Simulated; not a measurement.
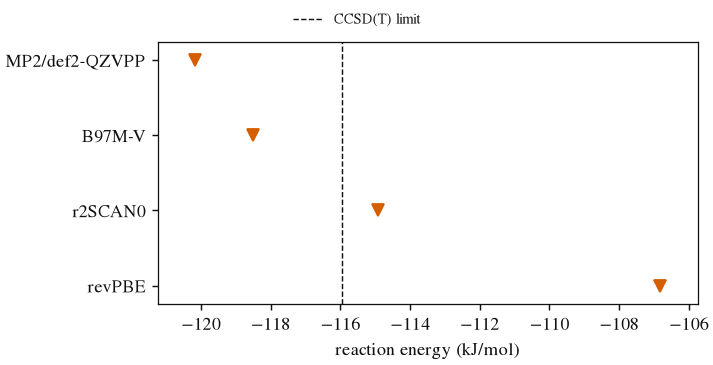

Electronic reaction energy of C₂H₇Al (C[CH2][AlH2]) + C₂H₇N (CNC) → C₂H₈AlN (C[N](C)[AlH2]) + C₂H₆ (CC) (SMILES in brackets) at several levels (functionals in def2-TZVPP unless a basis is named), isolated molecules at PBE0-D4 triple-zeta geometries, minima by their frequencies, no zero-point or thermal terms. The line is frozen-core CCSD(T) at the basis limit (MP2 extrapolated from triple and quadruple zeta, plus CCSD(T) less MP2 in a smaller set). No dispersion term is added to r2SCAN0 and revPBE. The distance of MP2/def2-QZVPP to the limit includes basis error.

Q: What range do the values span, the line included?

A: From −120.2 kJ/mol (MP2/def2-QZVPP) to −106.8 kJ/mol (revPBE).

Q: Give the values.

A:
```tsv
level	kJ/mol	less CCSD(T) limit
MP2/def2-QZVPP	−120.2	−4.2
B97M-V	−118.5	−2.5
r2SCAN0	−114.9	1.0
revPBE	−106.8	9.1
CCSD(T) limit	−116.0	0.0
```
